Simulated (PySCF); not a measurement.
Geometry relaxation, with input and output: C2H7AlS

- system: C2H7AlS
- method: PBE0-D3(BJ)/def2-SVPD geometry optimisation, gas phase (PySCF 2.14.0)

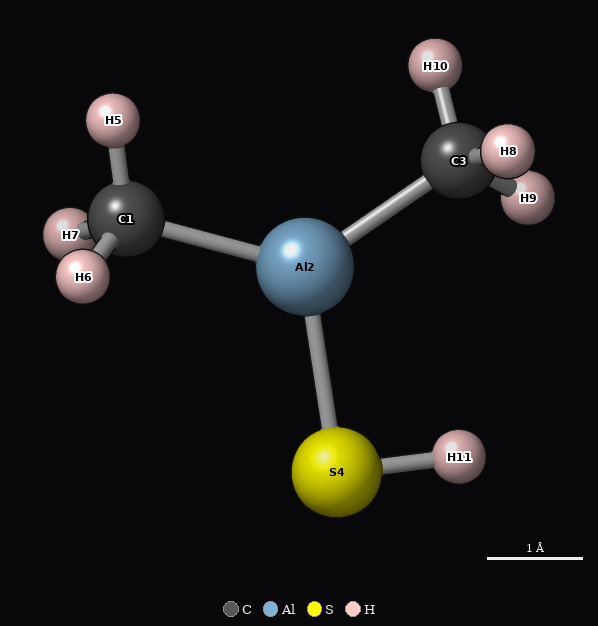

Fig. 1: The input geometry (ball-and-stick view, seen on its broad side; atoms are numbered from 1 in the order of the input). Sticks mark near contacts.

## The input
```
{"job": {"xc": "PBE0", "basis": "def2-SVPD", "d3": "d3bj", "grid": 2, "kind": "geom"}, "charge": 0, "multiplicity": 1}
C     -1.302475    -1.458101     0.391198
Al     0.195833    -0.232487    -0.047203
C      0.268932     1.756167    -0.119519
S      2.098130    -1.271352    -0.506970
H     -2.164161    -0.955002     0.839312
H     -0.972867    -2.231083     1.095890
H     -1.667494    -1.993403    -0.492689
H      0.651052     2.190885     0.810771
H      0.907613     2.138779    -0.924268
H     -0.727495     2.179891    -0.272344
H      2.712931    -0.124294    -0.774178
```

The first line tells a small driver script what to run in PySCF; the rest is the geometry in Å.

Run on 1 CPU thread, shared host.

Launched with:
```bash
OMP_NUM_THREADS=1 python <driver script> task.json out
```

## Log
```
step   0  E = -720.51032528  max force = 0.011358
step   1  E = -720.51191510  max force = 0.004120
step   2  E = -720.51212305  max force = 0.000731
step   3  E = -720.51213923  max force = 0.000451
step   4  E = -720.51214718  max force = 0.000367
optimisation converged
```

## Trajectory as extended XYZ (Å, eV, eV/Å), 5 frames, from step=0 to step=4
```
11
Properties=species:S:1:pos:R:3:forces:R:3 step=0 energy=-19606.08459
C    -1.3025   -1.4581    0.3912    0.3830   0.4218  -0.0496
Al    0.1958   -0.2325   -0.0472   -0.0689   0.0672   0.0271
C     0.2689    1.7562   -0.1195   -0.1720  -0.5840  -0.0164
S     2.0981   -1.2713   -0.5070   -0.4108  -0.4902   0.1355
H    -2.1642   -0.9550    0.8393   -0.1790   0.1456   0.0913
H    -0.9729   -2.2311    1.0959    0.1176  -0.0988   0.1239
H    -1.6675   -1.9934   -0.4927   -0.0097  -0.0448  -0.2329
H     0.6511    2.1909    0.8108    0.0919  -0.0102   0.2387
H     0.9076    2.1388   -0.9243    0.1282  -0.0716  -0.1470
H    -0.7275    2.1799   -0.2723   -0.2733   0.1270  -0.0325
H     2.7129   -0.1243   -0.7742    0.3930   0.5381  -0.1381
11
Properties=species:S:1:pos:R:3:forces:R:3 step=1 energy=-19606.12785
C    -1.2725   -1.3858    0.3891    0.1104  -0.0986   0.0099
Al    0.2658   -0.2671   -0.0654   -0.2119   0.1218   0.0625
C     0.2031    1.6892   -0.1069    0.0772  -0.0257  -0.0742
S     2.1632   -1.2961   -0.5287    0.0443   0.1306  -0.0344
H    -2.1083   -0.8184    0.8250    0.0187   0.0582  -0.0108
H    -0.9950   -2.1724    1.1090   -0.0057  -0.0232   0.0000
H    -1.6619   -1.9083   -0.5002    0.0030   0.0013  -0.0179
H     0.5719    2.1180    0.8393    0.0268  -0.0123   0.0218
H     0.8279    2.1103   -0.9099    0.0295   0.0186   0.0080
H    -0.8187    2.0724   -0.2496   -0.0428  -0.0380   0.0017
H     2.8245   -0.1417   -0.8016   -0.0495  -0.1328   0.0334
11
Properties=species:S:1:pos:R:3:forces:R:3 step=2 energy=-19606.13351
C    -1.2727   -1.4035    0.3916    0.0134  -0.0376   0.0228
Al    0.2351   -0.2499   -0.0584   -0.0180   0.0257   0.0088
C     0.2156    1.7031   -0.1136   -0.0133   0.0149  -0.0302
S     2.1290   -1.2835   -0.5245    0.0135  -0.0022  -0.0104
H    -2.1148   -0.8468    0.8299   -0.0105   0.0054  -0.0013
H    -0.9820   -2.1911    1.1059    0.0023   0.0163  -0.0092
H    -1.6540   -1.9250   -0.5023    0.0042   0.0174  -0.0062
H     0.5941    2.1257    0.8324   -0.0012  -0.0135   0.0063
H     0.8505    2.1102   -0.9165   -0.0016  -0.0177   0.0111
H    -0.8017    2.1002   -0.2566   -0.0023   0.0082   0.0057
H     2.8008   -0.1394   -0.7879    0.0136  -0.0170   0.0027
11
Properties=species:S:1:pos:R:3:forces:R:3 step=3 energy=-19606.13395
C    -1.2724   -1.4033    0.3928   -0.0031  -0.0120   0.0163
Al    0.2320   -0.2470   -0.0584    0.0130   0.0117  -0.0012
C     0.2136    1.7052   -0.1150   -0.0232   0.0111  -0.0133
S     2.1251   -1.2856   -0.5264   -0.0086  -0.0101  -0.0004
H    -2.1156   -0.8480    0.8318   -0.0015  -0.0030  -0.0021
H    -0.9792   -2.1910    1.1053    0.0009   0.0036  -0.0028
H    -1.6527   -1.9220   -0.5029    0.0013   0.0071  -0.0049
H     0.5938    2.1246    0.8317   -0.0003  -0.0066   0.0039
H     0.8502    2.1095   -0.9174    0.0026  -0.0065   0.0021
H    -0.8029    2.1053   -0.2567    0.0072   0.0045   0.0032
H     2.8082   -0.1477   -0.7848    0.0116   0.0002  -0.0007
11
Properties=species:S:1:pos:R:3:forces:R:3 step=4 energy=-19606.13417
C    -1.2725   -1.4027    0.3947   -0.0030   0.0083   0.0032
Al    0.2295   -0.2435   -0.0585    0.0189   0.0019  -0.0049
C     0.2116    1.7086   -0.1170   -0.0117  -0.0027   0.0013
S     2.1193   -1.2902   -0.5279   -0.0138  -0.0045   0.0045
H    -2.1166   -0.8500    0.8350    0.0008  -0.0041   0.0009
H    -0.9767   -2.1916    1.1043   -0.0002  -0.0041  -0.0003
H    -1.6520   -1.9178   -0.5035   -0.0003  -0.0014  -0.0013
H     0.5932    2.1244    0.8308    0.0011   0.0004   0.0006
H     0.8509    2.1099   -0.9185    0.0030   0.0022  -0.0014
H    -0.8032    2.1128   -0.2577    0.0041   0.0011  -0.0013
H     2.8167   -0.1600   -0.7818    0.0011   0.0030  -0.0012
```

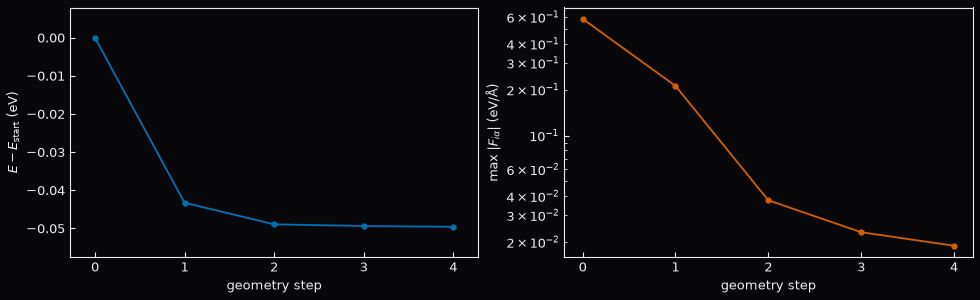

Fig. 2: Progress of the relaxation, step by step (steps are counted from 0).

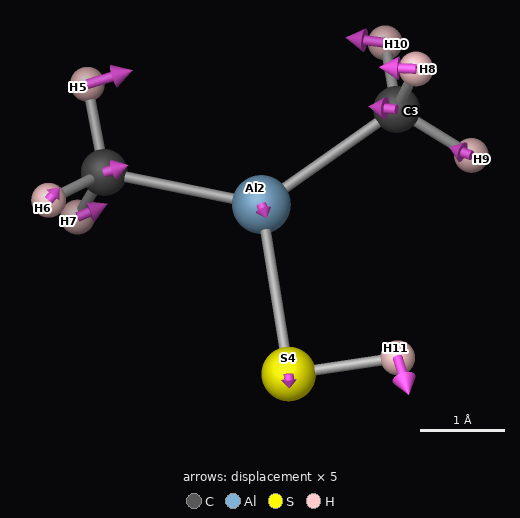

Fig. 3: The starting structure with the displacements as pink arrows, magnified 5 times (ball-and-stick view, seen at a tilt). The two geometries are laid on each other by the best rigid fit. The atom that moves furthest after the best rigid fit is H5 (0.12 Å). By element the largest moves are H 0.12 Å, C 0.07 Å, Al 0.04 Å, S 0.04 Å. Among the contacts that change: Al2–C3 1.991 → 1.953 Å, C1–Al2 1.985 → 1.951 Å, S4–H11 1.329 → 1.352 Å, C1–H5 1.094 → 1.101 Å. Among the angles that change: C1–Al2–C3 130.7° → 126.4°, C3–Al2–S4 115.4° → 118.3°, Al2–S4–H11 92.0° → 94.9°. After 4 geometry steps the energy has fallen by 0.050 eV. The largest force component goes from 0.58 to 0.019 eV/Å. (Atoms are counted from 1 in the order of the input.)

## Key numbers

| quantity | value |
| --- | --- |
| outcome | converged |
| total energy | −720.512147 hartree |
| dipole moment | 1.83 D |
| point group | C1 |
| wall time | 39 s |
| peak memory | 0.58 GiB |

Hardware: one thread of Arm Neoverse V1. The machine was shared with other jobs.
